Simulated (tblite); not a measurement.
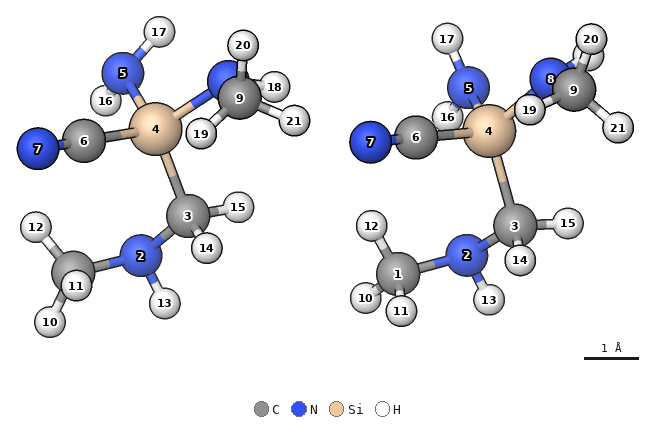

Two geometries of C₄H₁₂N₄Si, drawn at one scale. One is the start of a relaxation, the other its converged end. A ball-and-stick model, seen from a free direction.

The calculation used tblite, GFN2-xTB geometry optimisation, gas phase. 

### Which of the two is the end point?

The right one is the relaxed one. Over 111 geometry steps the energy falls by 83.0 kJ/mol. The atom that moves furthest after the best rigid fit is H17 (0.75 Å). By element the largest moves are H 0.75 Å, N 0.47 Å, C 0.22 Å, Si 0.13 Å. Near-neighbour distances that change, for instance: C3–Si4 1.834 → 1.914 Å, Si4–C6 1.811 → 1.883 Å, Si4–N8 1.791 → 1.720 Å, Si4–N5 1.784 → 1.716 Å. Bond angles that change, for instance: Si4–N8–C9 113.5° → 124.7°, C3–Si4–N8 108.3° → 118.8°, Si4–N5–H17 110.6° → 120.8°. Among other motions, groups turn about Si4–N8 by about 25°, C1–N2 by about 20°. The run took 1.8 s on 1 thread of Arm Neoverse N1, on a shared host.
